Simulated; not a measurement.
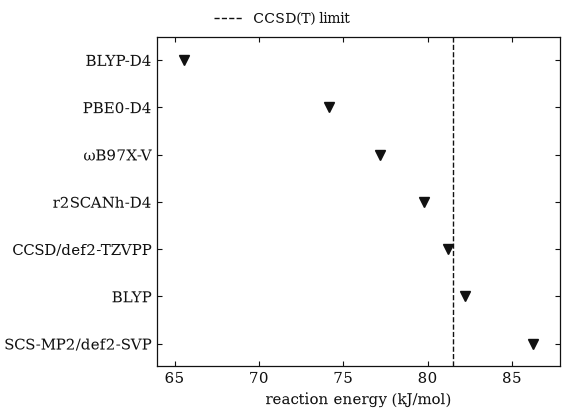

Electronic reaction energy of GeH₄S₃ ([SH][GeH]([SH])[SH]) + MgNH₃S ([NH2][Mg][SH]) → GeH₄S₄ ([SH][Ge]([SH])([SH])[SH]) + MgNH₃ ([NH2][MgH]) (SMILES in brackets) at several levels (functionals in def2-TZVPP unless a basis is named), isolated molecules at PBE0-D4 triple-zeta geometries, minima by their frequencies, no zero-point or thermal terms. The line is frozen-core CCSD(T) at the basis limit (MP2 extrapolated from triple and quadruple zeta, plus CCSD(T) less MP2 in a smaller set). No dispersion term is added to BLYP. The distance of CCSD/def2-TZVPP and SCS-MP2/def2-SVP to the limit includes basis error. The limit lies 4.2 kJ/mol from CCSD(T)/def2-TZVPP, so the line itself is uncertain by a part of that.

Q: What do zero-point energy and temperature add?

A: Zero-point change −5.9 kJ/mol; at 298.15 K and 1 bar the CCSD(T) limit plus thermal terms gives an enthalpy of reaction of 76.3 and a free energy of 83.8 kJ/mol (harmonic PBE0-D4 modes, ideal gas).

Q: Give the values.

A:
| level | kJ/mol | less CCSD(T) limit |
| --- | --- | --- |
| BLYP-D4 | 65.6 | −15.9 |
| PBE0-D4 | 74.2 | −7.3 |
| ωB97X-V | 77.2 | −4.3 |
| r2SCANh-D4 | 79.8 | −1.7 |
| CCSD/def2-TZVPP | 81.2 | −0.3 |
| BLYP | 82.2 | 0.8 |
| SCS-MP2/def2-SVP | 86.2 | 4.7 |
| CCSD(T) limit | 81.5 | 0.0 |

Caveats: no scalar relativity up to krypton; outer-core shells are correlated without core-valence functions, which makes the correlated values less sure.
